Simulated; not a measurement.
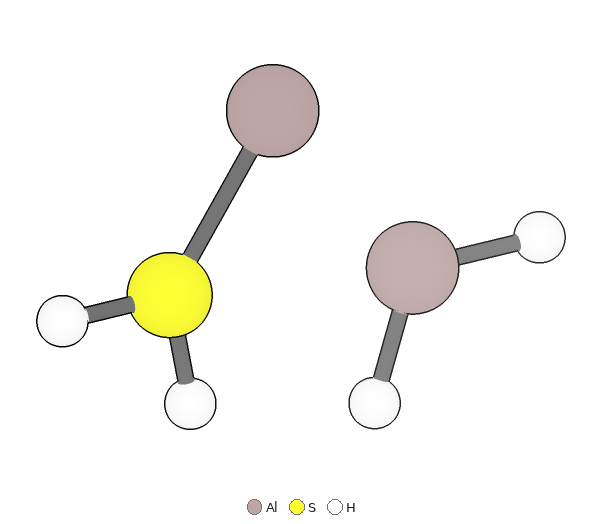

The geometry was computed by an optimisation with PBE0-D4/def2-TZVP. No frequency run is at hand to confirm it as a minimum. Level of theory: RKS PBE0-D4/def2-TZVPP.

Estimate the LUMO energy (Kohn–Sham orbital).

Answer. −2.32 eV.

What is the dispersion correction?

Answer. −13.6 kJ/mol.

What is the HOMO energy (Kohn–Sham orbital)?

Answer. −5.22 eV.

Time and hardware: the PBE0-D4/def2-TZVPP run behind this (7 atoms in its input) took 2.5 s (wall time) on 2 threads of Arm Neoverse V2. The host was shared, and the program was a development build.
